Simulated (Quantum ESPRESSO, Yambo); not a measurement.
Related calculations, starting from SnS (puckered monolayer (GeS type)).

The cell holds 4 atoms: 2 Sn and 2 S. Cell: a = 4.294 Å, b = 4.084 Å, c = 14.000 Å, α = 90.0°, β = 90.0°, γ = 90.0°. Vacuum lies along c.

```xyz
4
Lattice="4.2938 0.0000 0.0000 0.0000 4.0839 0.0000 0.0000 0.0000 14.0000" Properties=species:S:1:pos:R:3
Sn    0.3772    0.0000    8.4217
S     2.1991    2.0419    8.1551
Sn    2.5240    2.0419    5.5783
S     0.0522    0.0000    5.8449
```

The structure was relaxed with PBE. The runs that relaxed it are not among those shown.

Binding of the lowest exciton below the direct gap on several meshes. Program: Yambo 5.3.0.

```csv
run,100 / in-plane k points,binding (eV)
18×18×1,0.3086,0.475
14×16×1,0.4464,0.521
12×12×1,0.6944,0.546
8×8×1,1.562,0.672
6×6×1,2.778,0.825
```

Fit the values against 100 / in-plane k points by a straight line and predict the withheld run, 10×10×1 (100 / in-plane k points = 1). How good is the prediction?

Least squares: the means are x = 1.158 and y = 0.608 eV; Σ(x − x̄)(y − ȳ) = 0.5801 and Σ(x − x̄)² = 4.23, so the slope is 0.1371.

binding: 0.449 +0.1371 x eV, with an r.m.s. residual of 0.010 eV. It predicts 0.586 eV; the run gave 0.595 eV, a miss of +0.009 eV, 3 % of the range of the series. The prediction is good.

With all rows in place the slope between neighbours lies between +0.1008 and +0.3357, so the series is no line and its intercept is not to be trusted; the two rows nearest to it give 0.372 eV.

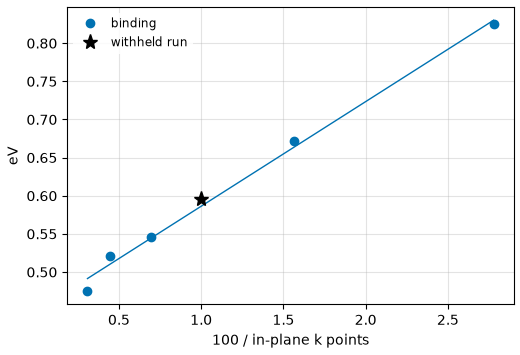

The fit and the withheld run.

Limits: not at the basis limit; no spin-orbit coupling.

Measured cost of this study's runs, whether or not they are used above (PBE, SnS, 4 atoms, cutoff 84 Ry), on shared hosts:

| program | run | k-mesh | bands | hardware | wall time |
| --- | --- | --- | --- | --- | --- |
| Quantum ESPRESSO's pw.x | SCF | 8×8×1 | – | 4 MPI ranks of Arm Neoverse V2 | 67 s |
| Quantum ESPRESSO's pw.x | states at fixed density | 8×8×1 | 57 | 4 MPI ranks of Arm Neoverse V2 | 45 s |
| Quantum ESPRESSO's pw.x | states at fixed density | 10×10×1 | 57 | 4 MPI ranks of Arm Neoverse V2 | 56 s |
| Quantum ESPRESSO's pw.x | states at fixed density | 12×12×1 | 57 | 4 MPI ranks of Arm Neoverse V2 | 83 s |
| Quantum ESPRESSO's pw.x | states at fixed density | 14×16×1 | 57 | 4 MPI ranks of Arm Neoverse V2 | 1.9 min |
| Quantum ESPRESSO's pw.x | states at fixed density | 18×18×1 | 57 | 4 MPI ranks of Arm Neoverse V2 | 2.8 min |

Each time is that of one step. Some steps read the files of earlier runs, which need not all be listed here.

[Paths, hosts, dates, memory and timing lines, banners, echoed tables and standing remarks are left out of the program output.]

[Logs are printed without paths, hosts, clocks, repeated set-up lines and the standing remarks that a program may print on its own settings, such as how far it seeks lower states.]

[Runs of the session that timed out or met a known fault of the program may be left out.]

[Hosts, paths, dates, database ids (printed as entryN), source tags and the programs' standing remarks are cut or masked in the printed files.]

[This study's Quantum ESPRESSO runs used version 7.5.]
